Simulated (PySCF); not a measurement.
**BH2 (SMILES [BH2]) at 3 levels**

Wanted: a comparison of 3 runs (UB3LYP/def2-SVP, UPBE0/def2-SVP, UCCSDT/def2-SVP) of BH2. Input form: a Python script.

Program for the calculation: PySCF 2.14.0.

## Step 1: The system as given

The species is BH2 (3 atoms), typed as a doublet with charge 0. SMILES: `[BH2]`. The start is not the relaxed shape. At this shape the atoms don't form one bonded unit as the SMILES string has it.

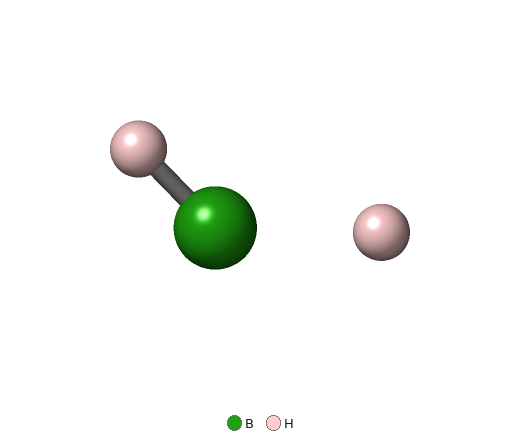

The structure, seen from a chosen angle (boron green, hydrogen pink).

## Step 2: A single-point energy at UB3LYP/def2-SVP (run 1)

input.py

```python
from pyscf import gto, dft

mol = gto.M(
    atom='''
B      0.470721    -2.055090     0.043018
H      0.529161     1.861985     0.493181
H     -1.051831    -3.288817    -0.936371
''',
    max_memory=1860,
    basis='def2-svp',
    spin=1,
    unit='bohr',
    charge=0,
    verbose=4,
)

myscf = dft.UKS(mol, xc='b3lyp')
myscf.conv_tol = 1e-10
myscf.grids.level = 5
myscf.kernel()
if not myscf.converged:
    myscf = myscf.newton().run(myscf.mo_coeff, myscf.mo_occ)

etot = myscf.e_tot
print('E = %.10f Eh' % etot)
```

Command:

```sh
OMP_NUM_THREADS=1 python input.py
```

The log of the run:

```text
PySCF version 2.14.0

[INPUT] num. atoms = 3
[INPUT] num. electrons = 7
[INPUT] charge = 0
[INPUT] spin (= nelec alpha-beta = 2S) = 1
[INPUT] symmetry False subgroup None
[INPUT] Mole.unit = bohr
[INPUT] Symbol           X                Y                Z      unit          X                Y                Z       unit  Magmom
[INPUT]  1 B      0.249094825901  -1.087506794390   0.022764145259 AA    0.470721000000  -2.055090000000   0.043018000000 Bohr   0.0
[INPUT]  2 H      0.280019942108   0.985320029075   0.260980146059 AA    0.529161000000   1.861985000000   0.493181000000 Bohr   0.0
[INPUT]  3 H     -0.556604994939  -1.740367007286  -0.495506194166 AA   -1.051831000000  -3.288817000000  -0.936371000000 Bohr   0.0

nuclear repulsion = 3.7296763502379
number of shells = 12
number of NR pGTOs = 38
number of NR cGTOs = 24
basis = def2-svp
ecp = {}

[... 79 lines left out ...]
converged SCF energy = -25.811564598685  <S^2> = 0.78870622  2S+1 = 2.0383388
E = -25.8115645987 Eh
```

It took 2.7 s on 1 thread of Intel Xeon Platinum 8488C (Sapphire Rapids), shared host; peak memory 0.2 GiB.

## Step 3: The energy at UPBE0/def2-SVP (run 2)

job.py

```python
from pyscf import gto, dft

mol = gto.M(
    atom='''
B      0.470721    -2.055090     0.043018
H      0.529161     1.861985     0.493181
H     -1.051831    -3.288817    -0.936371
''',
    verbose=4,
    basis='def2-svp',
    unit='bohr',
    spin=1,
    max_memory=1860,
)

myscf = dft.UKS(mol)
myscf.xc = 'pbe0'
myscf.conv_tol = 1e-10
myscf.grids.level = 5
myscf.kernel()
if not myscf.converged:
    myscf = myscf.newton().run(myscf.mo_coeff, myscf.mo_occ)

e_final = myscf.e_tot
print('Final energy', e_final)
```

Command:

```sh
OMP_NUM_THREADS=1 python job.py
```

The log of the run:

```text
PySCF version 2.14.0

[INPUT] num. atoms = 3
[INPUT] num. electrons = 7
[INPUT] charge = 0
[INPUT] spin (= nelec alpha-beta = 2S) = 1
[INPUT] symmetry False subgroup None
[INPUT] Mole.unit = bohr
[INPUT] Symbol           X                Y                Z      unit          X                Y                Z       unit  Magmom
[INPUT]  1 B      0.249094825901  -1.087506794390   0.022764145259 AA    0.470721000000  -2.055090000000   0.043018000000 Bohr   0.0
[INPUT]  2 H      0.280019942108   0.985320029075   0.260980146059 AA    0.529161000000   1.861985000000   0.493181000000 Bohr   0.0
[INPUT]  3 H     -0.556604994939  -1.740367007286  -0.495506194166 AA   -1.051831000000  -3.288817000000  -0.936371000000 Bohr   0.0

nuclear repulsion = 3.7296763502379
number of shells = 12
number of NR pGTOs = 38
number of NR cGTOs = 24
basis = def2-svp
ecp = {}

[... 78 lines left out ...]
converged SCF energy = -25.7591100327173  <S^2> = 0.79390789  2S+1 = 2.0434362
Final energy -25.759110032717295
```

Run time: 2.4 s. Hardware: 1 thread of Intel Xeon Platinum 8488C (Sapphire Rapids), shared host; peak memory 0.2 GiB.

## Step 4: A single-point energy at UCCSDT/def2-SVP (run 3)

input.py

```python
from pyscf import gto, cc

mol = gto.M(
    atom='B 0.249095 -1.087507 0.022764; H 0.280020 0.985320 0.260980; H -0.556605 -1.740367 -0.495506',
    basis='def2-svp',
    verbose=3,
    spin=1,
    max_memory=1860,
)

mf = mol.UHF()
mf.conv_tol = 1e-10
mf.kernel()
if not mf.converged:
    mf = mf.newton().run(mf.mo_coeff, mf.mo_occ)

mycc = cc.CCSDT(mf, frozen=1)
mycc.kernel()
etot = mycc.e_tot
print(f'total energy: {etot:.8f} hartree')
```

Command:

```sh
OMP_NUM_THREADS=1 python input.py
```

The log of the run:

```text
converged SCF energy = -25.6238924925133  <S^2> = 1.0534454  2S+1 = 2.2833706
_make_eris_incore_UCCSDT

WARN: A large `blksize_v_aaa` is being used, which may cause large memory consumption
      for storing contraction intermediates. If memory is sufficient, consider using
      `pyscf.cc.uccsdt_highm.UCCSDT` instead.

WARN: A large `blksize_v_aab` is being used, which may cause large memory consumption
      for storing contraction intermediates. If memory is sufficient, consider using
      `pyscf.cc.uccsdt_highm.UCCSDT` instead.

UCCSDT converged
E(UCCSDT) = -25.71635080621834   E_corr = -0.09245831370506463
E_corr(same-spin) = -0.00616388650066012
E_corr(oppo-spin) = -0.0862944272044045
total energy: -25.71635081 hartree
```

It took 4.5 s on 1 thread of Intel Xeon Platinum 8488C (Sapphire Rapids), shared host; peak memory 0.14 GiB.

## Step 5: The series

```tsv
run	level	integration grid	frozen core orbitals	energy (Eh)	dipole moment (D) of the reference	HOMO energy (eV)	LUMO energy (eV)	wall time
1	UB3LYP/def2-SVP	5	–	-25.811565	1.47	-6.41	-2.85	2.7 s
2	UPBE0/def2-SVP	5	–	-25.759110	1.44	-6.68	-2.68	2.4 s
3	UCCSDT/def2-SVP	–	1	-25.716351	1.47	-10.10	1.32	4.5 s
```

## Step 6: What came out

| quantity | value |
| --- | --- |
| run 3: total energy | -25.71635 Eh |
| run 3: dipole moment (Hartree–Fock density) | 1.47 D |
| run 3: HOMO energy (Hartree–Fock orbitals) (highest over α and β) | -10.10 eV |
| run 3: LUMO energy (Hartree–Fock orbitals) (lowest over α and β) | 1.32 eV |
| run 3: correlation energy (1 core orbital frozen) | -92.5 mEh |
| run 3: ⟨S²⟩ | 1.053 |
| run 3: T1 diagnostic | 0.092 |

In words: Totals of different functionals can't be ranked against each other. Spin contamination: run 3 ⟨S²⟩ = 1.05. All runs together took 9.6 s, the longest 4.5 s.
